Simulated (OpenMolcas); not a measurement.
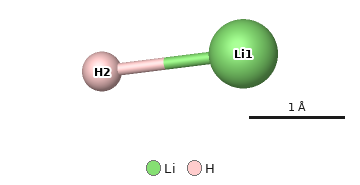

The input geometry (ball-and-stick view, seen at an oblique angle; atoms are numbered from 1 in the order of the input). Sticks mark near contacts.

Single-point calculation of LiH

System: LiH, multiplicity 3.
Method: HF/def2-SVP, ROHF (OpenMolcas 26.06).

The geometry is that of the parent species in another charge or spin state.

## Input
```
&gateway
baslib
$CurrDir
coord
2
angstrom
Li       0.000000       0.000000       0.000000
H        0.000000       0.000000       1.595700
basis
def2-SVP
group
NoSym
&seward
&scf
uhf
spin
3
prorbitals
1 1
&rasscf
fileorb
$Project.UnaOrb
spin
3
nactel
2 0 0
inactive
1
ras2
2
outorbitals
Canonical
orblisting
Nothing
```

Machine: 1 thread of Intel Xeon @ 2.50GHz (Skylake/Cascade Lake), 96 GiB of memory available, shared host.

Launched with:
```bash
export MOLCAS_MEM=1860
pymolcas step1.inp > step1.log
```

## What the program printed
```
--- Start Module: gateway ---

                                              &GATEWAY

                       available to each process: 1.9 GB of memory, 1 thread

 Basis Set     1 Label: LI.DEF2-SVP
 Basis set is read from library:.
 basistype.tbl is not found

 Basis Set     2 Label: H.DEF2-SVP
 Basis set is read from library:.
 basistype.tbl is not found

++    Symmetry information:
      ---------------------

                    Character Table for C1

                             E
                    a        1  x, y, xy, Rz, z, xz, Ry, yz, Rx, I
--

++    Basis set information:
      ----------------------

      Basis set label: LI.DEF2-SVP.........

      Electronic valence basis set:
      ------------------
      Associated Effective Charge   3.000000 au
      Associated Actual Charge      3.000000 au
      Nuclear Model: Point charge

      Shell  nPrim  nBasis  Cartesian Spherical Contaminant
         s       7       3        X
         p       3       2        X

      Basis set label: H.DEF2-SVP.........

      Electronic valence basis set:
      ------------------
      Associated Effective Charge   1.000000 au
      Associated Actual Charge      1.000000 au
      Nuclear Model: Point charge

      Shell  nPrim  nBasis  Cartesian Spherical Contaminant
         s       4       2        X
         p       1       1        X
--

++    Molecular structure info:
      -------------------------

                    ************************************************
                    **** Cartesian Coordinates / bohr, angstrom ****
                    ************************************************

     Center  Label                x              y              z                     x              y              z
        1      LI1              0.000000       0.000000       0.000000              0.000000       0.000000       0.000000
        2      H2               0.000000       0.000000       3.015436              0.000000       0.000000       1.595700
--

            Nuclear Potential Energy              0.99488101 au

--- Stop Module: gateway /rc=_RC_ALL_IS_WELL_ ---

--- Start Module: seward ---

                                              &SEWARD

                       available to each process: 1.9 GB of memory, 1 thread

               SEWARD will generate:
                  Multipole Moment integrals up to order  2
                  Kinetic Energy integrals
                  Nuclear Attraction integrals (point charge)
                  One-Electron Hamiltonian integrals
                  Velocity integrals
                  Orbital angular momentum around (  0.0000   0.0000   0.3788 )
                  Velocity quadrupole around (  0.0000   0.0000   0.3788 )
                  Two-Electron Repulsion integrals

                   Integrals are discarded if absolute value <: 1.00E-14
                   Integral cutoff threshold is set to       <: 1.00E-16

            Nuclear Potential Energy              0.99488101 au

      Basis set specifications :
      Symmetry species         a
      Basis functions           14

--- Stop Module: seward /rc=_RC_ALL_IS_WELL_ ---

--- Start Module: scf ---

                                                &SCF

                       available to each process: 1.9 GB of memory, 1 thread

++    Input section:
      --------------

      Header of the integral files:

      Cartesian coordinates in angstrom:
      -----------------------------------------------------
      No.  Label        X            Y            Z
      -----------------------------------------------------
       1   LI1        0.00000000   0.00000000   0.00000000
       2   H2         0.00000000   0.00000000   1.59570000
      -----------------------------------------------------
      Nuclear repulsion energy =    0.99488101
--

++    Orbital specifications:
      -----------------------

      Symmetry species               1
                                     a
      Frozen orbitals                0
      Start temperature = 0.500
      End temperature   = 0.010
      Temperature Factor= 0.460
      Deleted orbitals               0
      Total number of orbitals      14
      Number of basis functions     14
--

      Molecular charge                           0.000

++    Optimization specifications:
      ----------------------------

      SCF Algorithm: Conventional USCF
      D(i)-D(i-1) density differences are used
      Number of density matrices in core                 5
      Maximum number of NDDO SCF iterations            400
      Maximum number of HF SCF iterations              400
      Threshold for SCF energy change             1.00E-09
      Threshold for density matrix                1.00E-04
      Threshold for Fock matrix                   1.50E-04
      Threshold for linear dependence             1.00E-09
      Threshold at which DIIS is turned on        1.50E-01
      Maximum depth in the DIIS procedure                5
      Maximum depth in the BFGS Hessian update          30
      Threshold at which QNR/C2DIIS is turned on  7.50E-02
      Threshold for Norm(delta) (QNR/C2DIIS)      1.00E-03
      All orbitals punched on: UHFORB
--

      Input vectors read from INPORB
      Orbital file label: *Guess orbitals

++ Convergence information
                               UHF SCF        iterations: Energy and convergence statistics

Iter     Tot. SCF        One-elec.       Two-elec.     Energy      Max Dij or  Max Fij      DNorm      TNorm      AccCon     Time
         Energy          Energy          Energy        Change      Delta Norm                                                in Sec.
   1    -7.434365851   -11.430824514     3.001577651   0.00E+00    2.19E-01*   1.64E-01*    2.90E+00   6.01E+00   None         0.
   2    -7.557207119   -11.791753800     3.239665669  -1.23E-01*   5.94E-02*   5.60E-02*    3.04E+00   5.98E+00   EDIIS        0.
   3    -7.763420261   -11.932283076     3.173981802  -2.06E-01*   2.15E-02*   2.81E-02*    1.15E+00   6.04E+00   EDIIS        0.
   4    -7.810560448   -11.948143570     3.142702110  -4.71E-02*   2.24E-02*   3.75E-03*    1.54E+00   6.02E+00   EDIIS        0.
   5    -7.875920363   -11.952592459     3.081791084  -6.54E-02*   8.62E-02*   1.07E-02*    1.33E+00   6.00E+00   EDIIS        0.
   6    -7.891968631   -11.974175865     3.087326222  -1.60E-02*   6.51E-02*   7.93E-03*    2.48E-01   6.01E+00   EDIIS        0.
   7    -7.892446496   -11.989732599     3.102405090  -4.78E-04*   3.70E-02*   4.52E-03*    1.59E-01   6.03E+00   EDIIS        0.

       Fermi aufbau procedure completed!
      nOcc(alpha)=    3
      nOcc(beta) =    1

   8    -7.892595433   -11.997739213     3.110262768  -1.49E-04*   1.08E-03*   5.97E-03*    9.22E-02   6.03E+00   c2DIIS       0.
   9    -7.892667243   -12.007606893     3.120058637  -7.18E-05*   5.36E-04    1.94E-04*    1.06E-02   6.04E+00   QNRc2DIIS    0.
  10    -7.892667326   -12.007516135     3.119967796  -8.29E-08*   3.09E-04    6.50E-05     9.20E-04   6.04E+00   QNRc2DIIS    0.
  11    -7.892667338   -12.007481489     3.119933139  -1.18E-08*   9.59E-05    4.84E-06     5.74E-04   6.04E+00   QNRc2DIIS    0.
  12    -7.892667338   -12.007496185     3.119947835  -3.30E-10    5.49E-06    1.37E-06     2.31E-04   6.04E+00   QNRc2DIIS    0.

       Convergence after  12 Iterations
--

 *****************************************************************************************************************************
 *                                             SCF/KS-DFT Program, Final results                                             *
 *                                                       Final Results                                                       *
 *****************************************************************************************************************************

::    Total SCF energy                                 -7.8926673381
      One-electron energy                             -12.0074961854
      Two-electron energy                               3.1199478348
      Nuclear repulsion energy                          0.9948810125
      Kinetic energy (interpolated)                     7.9962495512
      Virial theorem                                    0.9870461505
      Total spin, S(S+1)                                2.0000059991
      Total spin, S                                     1.0000019997
      Max non-diagonal density matrix element           0.0000039247
      Max non-diagonal Fock matrix element              0.0000004770

      All orbitals with orbital energies smaller than  E(LUMO)+0.5 are printed

++    Molecular orbitals:
      -------------------

      Title: UHF orbitals (alpha)

      Molecular orbitals for symmetry species 1: a

          Orbital            1         2         3         4         5         6         7         8
          Energy           -2.4915   -0.6323   -0.1708    0.0722    0.0722    0.0741    0.1773    0.5127
          Occ. No.          1.0000    1.0000    1.0000    0.0000    0.0000    0.0000    0.0000    0.0000

--

      All orbitals with orbital energies smaller than  E(LUMO)+0.5 are printed

++    Molecular orbitals:
      -------------------

      Title: UHF orbitals (beta)

      Molecular orbitals for symmetry species 1: a

          Orbital            1         2         3         4         5         6         7
          Energy           -2.4730   -0.0422    0.0532    0.1267    0.1267    0.1424    0.2484
          Occ. No.          1.0000    0.0000    0.0000    0.0000    0.0000    0.0000    0.0000

--

++    Molecular charges:
      ------------------

      Mulliken charges per centre and basis function type
      ---------------------------------------------------

                            LI1                     H2
                     alpha        beta       alpha        beta
      1s           1.9013      0.9998      0.9406      0.0001
      2px          0.0000      0.0000      0.0000      0.0000
      2pz          0.1570      0.0000      0.0012      0.0001
      2py          0.0000      0.0000      0.0000      0.0000
      Total        2.0582      0.9998      0.9418      0.0002
      Total              3.0580                  0.9420

      Charge           -0.0580                  0.0580

      Total electronic charge=    4.000000

      Total            charge=   -0.000000
--

++    Molecular orbitals:
      -------------------

      Title: Natural orbitals

      Molecular orbitals for symmetry species 1: a

          Orbital            1         2         3         4         5         6         7         8         9        10
          Energy           -2.4822   -0.3021   -0.0455    0.5944    0.0995    0.0995    0.0947    0.4074    0.6928    0.9608
          Occ. No.          2.0000    1.0000    1.0000    0.0000    0.0000    0.0000    0.0000    0.0000    0.0000    0.0000

          Orbital           11        12        13        14
          Energy            0.6928    1.3955    1.5785    1.5785
          Occ. No.          0.0000    0.0000    0.0000    0.0000

--

++    Molecular properties:
      ---------------------

      Charge (e):
                      =   -0.0000
      Dipole Moment (debye):
      Origin of the operator (angstrom)=    0.0000    0.0000    0.2004
                   X=  8.7569E-16               Y=  4.6905E-16               Z=  3.6726E+00           Total=  3.6726E+00
      Quadrupole Moment (debye*angstrom):
      Origin of the operator (angstrom)=    0.0000    0.0000    0.2004
                  XX= -1.0352E+01              XY= -5.5731E-32              XZ= -5.1729E-16              YY= -1.0352E+01
                  YZ= -4.9615E-16              ZZ= -1.1412E+01
      In traceless form (debye*angstrom)
                  XX=  5.3000E-01              XY= -8.3596E-32              XZ= -7.7593E-16              YY=  5.3000E-01
                  YZ= -7.4422E-16              ZZ= -1.0600E+00
--

--- Stop Module: scf /rc=_RC_ALL_IS_WELL_ ---

--- Start Module: rasscf ---

                                              &RASSCF

                       available to each process: 1.9 GB of memory, 1 thread

      Header of the ONEINT file:
      --------------------------

      OrdInt status: non-squared

      Cartesian coordinates in angstrom:
      -----------------------------------------------------
      No.  Label        X            Y            Z
      -----------------------------------------------------
       1   LI1        0.00000000   0.00000000   0.00000000
       2   H2         0.00000000   0.00000000   1.59570000
      -----------------------------------------------------
      Nuclear repulsion energy =    0.99488101

++    Wave function specifications:
      -----------------------------

      Number of closed shell electrons           2
      Number of electrons in active shells       2
      Max number of holes in RAS1 space          0
      Max nr of electrons in RAS3 space          0
      Number of inactive orbitals                1
      Number of active orbitals                  2
      Number of secondary orbitals              11
      Spin quantum number                      1.0
      State symmetry                             1
--

++    Orbital specifications:
      -----------------------

      Symmetry species                           1
                                                 a
      Frozen orbitals                            0
      Inactive orbitals                          1
      Active orbitals                            2
      RAS1 orbitals                              0
      RAS2 orbitals                              2
      RAS3 orbitals                              0
      Secondary orbitals                        11
      Deleted orbitals                           0
      Number of basis functions                 14
--

++    CI expansion specifications:
      ----------------------------

      Number of CSFs                             1
      Number of determinants                     1
      Number of root(s) required                 1
      Root chosen for geometry opt.              1
      CI root used                               1

      highest root included in the CI            1
      max. size of the explicit Hamiltonian      1
--

++    Optimization specifications:
      ----------------------------

      RASSCF algorithm: Conventional
      Maximum number of macro iterations       200
      Maximum number of SX iterations          100
      Threshold for RASSCF energy            1.000E-08
      Threshold for max MO rotation          1.000E-01
      Threshold for max BLB element          1.000E-04
      Level shift parameter                  5.000E-01
      Make Quasi-Newton update
--

      The MO-coefficients are taken from the file:
      step1.UnaOrb
      Title:UHF natural orbitals

      Total molecular charge    0.00

      ************************************************************************************************************************
      *                                            Wave function control section                                             *
      ************************************************************************************************************************

                                         RASSCF iterations: Energy and convergence statistics
                                         ----------------------------------------------------

          iter iter root      energy       change     param      element    value   shift minimum  type update hh:mm:ss
 Nr of preliminary CI iterations:   1
        1   1    5    1    -7.89265913    0.00E+00   7.31E-05    1   2 1  1.87E-04*  0.36   0.00    SX    NO    0:00:00
        2   1    5    1    -7.89265915   -1.89E-08*  1.04E-05    1   2 1  2.66E-05   0.36   0.00    SX    NO    0:00:00
        3   1    4    1    -7.89265915   -4.88E-10  -2.77E-06    1   2 1  3.89E-06   0.36   0.00    SX    NO    0:00:00
        4   1    4    1    -7.89265915   -3.23E-11  -1.89E-06    3   4 1 -1.31E-06   0.36   0.00    SX    NO    0:00:00
      Convergence after  4 iterations
        5   1    4    1    -7.89265915   -8.71E-12  -1.89E-06    3   4 1 -8.96E-07   0.36   0.00    SX    NO    0:00:00

      ************************************************************************************************************************
                                                      Wave function printout:
                       occupation of active orbitals, and spin coupling of open shells (u,d: Spin up or down)
      ************************************************************************************************************************

      Note: transformation to natural orbitals
      has been made, which may change the order of the CSFs.

      printout of CI-coefficients larger than  0.05 for root  1
      energy=      -7.892659
      conf/sym  11     Coeff  Weight
             1  uu   1.00000 1.00000

      Natural orbitals and occupation numbers for root  1
      sym 1:   1.000000   1.000000

      ************************************************************************************************************************
      *                                                    Final results                                                     *
      ************************************************************************************************************************

++    Final optimization conditions:
      ------------------------------

      Average CI energy                              -7.89265915
      RASSCF energy for state  1                     -7.89265915
      Super-CI energy                                -0.00000000
      RASSCF energy change                           -0.00000000
      Max change in MO coefficients               4.253E-06
      Max non-diagonal density matrix element    -1.894E-06
      Maximum BLB matrix element                 -8.962E-07
      (orbital pair   3,   4 in symmetry   1)
      Norm of electronic gradient            1.274E-06
--

      Final state energy(ies):
      ------------------------

::    RASSCF root number  1 Total energy:     -7.89265915
      Von Neumann Entropy (Root   1) =  1.00000

      Mulliken population analysis for root number:  1
      -----------------------------------------------

++    Molecular charges:
      ------------------

      Mulliken charges per centre
      ---------------------------

                LI1     H2
      Total    3.0580  0.9420

      N-E     -0.0580  0.0580

      Total electronic charge=    4.000000

      Total            charge=   -0.000000
--

      Expectation values of various properties for root number:  1
      -----------------------------------------------------------

++    Molecular properties:
      ---------------------

      Charge (e):
                      =   -0.0000
      Dipole Moment (debye):
      Origin of the operator (angstrom)=    0.0000    0.0000    0.2004
                   X=  8.7702E-16               Y=  4.6977E-16               Z=  3.6724E+00           Total=  3.6724E+00
      Quadrupole Moment (debye*angstrom):
      Origin of the operator (angstrom)=    0.0000    0.0000    0.2004
                  XX= -1.0352E+01              XY= -5.6213E-32              XZ= -5.1775E-16              YY= -1.0352E+01
                  YZ= -4.9655E-16              ZZ= -1.1412E+01
      In traceless form (debye*angstrom)
                  XX=  5.2992E-01              XY= -8.4320E-32              XZ= -7.7662E-16              YY=  5.2992E-01
                  YZ= -7.4483E-16              ZZ= -1.0598E+00
--

      Mulliken spin population analysis for root number:  1
      ---------------------------------------------------

++    Molecular charges:
      ------------------

      Mulliken spin population per centre
      ---------------------------

                LI1     H2
      Total    1.0584  0.9416

      Total electronic spin=    2.000000
--

      Canonical orbitals are written to the RASORB file
      Natural orbitals for root   1 are written to the RASORB.1 file
      Spin density orbitals for root   1 are written to the SPDORB.1 file

--- Stop Module: rasscf /rc=_RC_ALL_IS_WELL_ ---

.##################.
.# Happy landing! #.
.##################.

    Timing: Wall=2.52 User=2.06 System=0.44
```

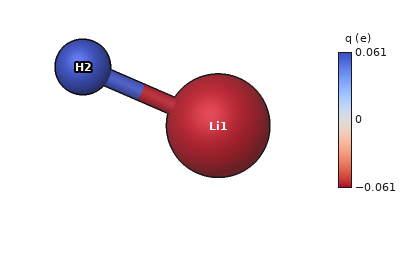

Mulliken charges, as the colour of each atom (ball-and-stick view, seen at an oblique angle; atoms are numbered from 1 in the order of the input). By element: Li −0.06 and H +0.06 e.

## Results in brief

```tsv
quantity	value
outcome	converged
total energy	−7.892659 hartree
basis functions	14
dipole moment	3.67 debye
wall time	2.8 s
peak memory	0.37 GiB
```
